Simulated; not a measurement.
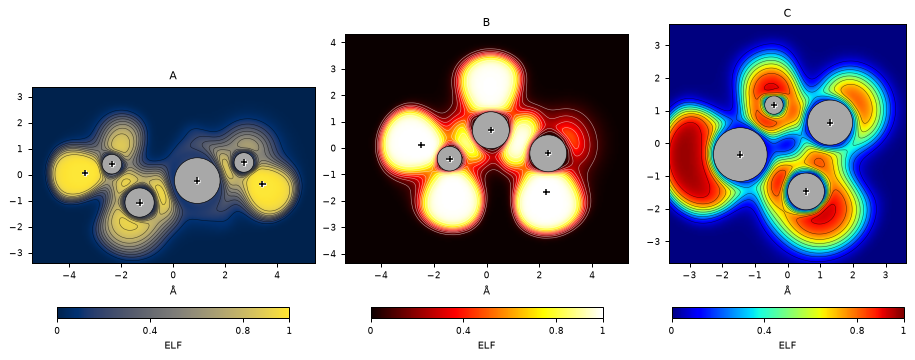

The electron localisation function of 3 systems, each on a plane through atoms (crosses mark nuclei in the plane; grey discs cover the cores).

Level of theory: isolated molecule in a Gaussian basis; Kohn-Sham density functional theory, functional PBE0.

System 1: GeOSSe, the molecular plane. Geometry: PBE0-D3(BJ)/def2-SVP.

| atom | x (Å) | y (Å) | z (Å) |
| --- | --- | --- | --- |
| Ge | -0.5307 | -1.3093 | 0.5142 |
| O | -0.4053 | -0.1042 | -0.8553 |
| S | 1.2881 | -0.2005 | 1.3958 |
| Se | 0.9849 | 0.9755 | -0.4754 |

System 2: C$_{2}$H$_{7}$SZn (SMILES C[SH+][Zn][CH3]) (charge +1), the plane of atoms Zn4, C2 and H9. Geometry: PBE0-D3(BJ)/def2-SVP.

```yaml
atoms:
  - { symbol: C, position_ang: [1.0299, -2.0898, -0.7767] }
  - { symbol: C, position_ang: [-1.6065, 2.1563, 0.1292] }
  - { symbol: S, position_ang: [1.5299, -0.7698, 0.3773] }
  - { symbol: Zn, position_ang: [-0.2024, 0.8472, 0.2518] }
  - { symbol: H, position_ang: [-0.0183, -2.3819, -0.6430] }
  - { symbol: H, position_ang: [1.6998, -2.9423, -0.6053] }
  - { symbol: H, position_ang: [1.2000, -1.6966, -1.7877] }
  - { symbol: H, position_ang: [1.1682, -1.3456, 1.5514] }
  - { symbol: H, position_ang: [-1.3552, 3.0148, 0.7692] }
  - { symbol: H, position_ang: [-1.7024, 2.4913, -0.9139] }
  - { symbol: H, position_ang: [-2.5553, 1.7124, 0.4633] }
```

System 3: BH$_{7}$Si$_{2}$, the plane of atoms B1, Si2 and Si3. Geometry: PBE0-D3(BJ)/pcseg-1.

```csv
atom,x (Å),y (Å),z (Å)
B,-1.0734,2.3196,-0.3268
Si,-1.4256,1.3176,1.2488
Si,-0.9707,-0.9730,1.4534
H,-0.8515,1.7136,-1.3381
H,-0.0455,1.9503,0.5706
H,-1.1474,3.5161,-0.2882
H,-1.4737,2.0004,2.5786
H,-2.2132,-1.6547,1.9251
H,-0.5866,-1.5136,0.1182
H,0.1189,-1.2352,2.4393
```

Match each panel to its system.

Answer. Panel A is system 2, C$_{2}$H$_{7}$SZn: the plane holds C, S, Zn and H. C–S (1.82 Å): the ELF peaks at about 0.90 between the atoms, as expected for a shared electron pair. Panel B is system 3, BH$_{7}$Si$_{2}$: the plane holds B, Si and H. Si–B (1.90 Å): the ELF peaks at about 0.90 between the atoms: a covalent bond. Panel C is system 1, GeOSSe: the plane holds Ge, O, S and Se. Se–O (1.80 Å): the ELF peaks at about 0.80 in the valence shell of O, 0.6 Å from its nucleus, and is about 0.55 at the midpoint.

Cost: 3 timed runs behind this (inputs of 4 to 11 atoms) needed 4.2 to 9 s of wall time each, on 2 threads of Intel Xeon at 2.7 GHz. Launch command: `dft run input.yaml --threads 2 --pin off --max-ram 4350MiB --events-out events.jsonl --progress --plain --runs-dir runs`. The hosts were shared, so the times are rough. The program was a development build.
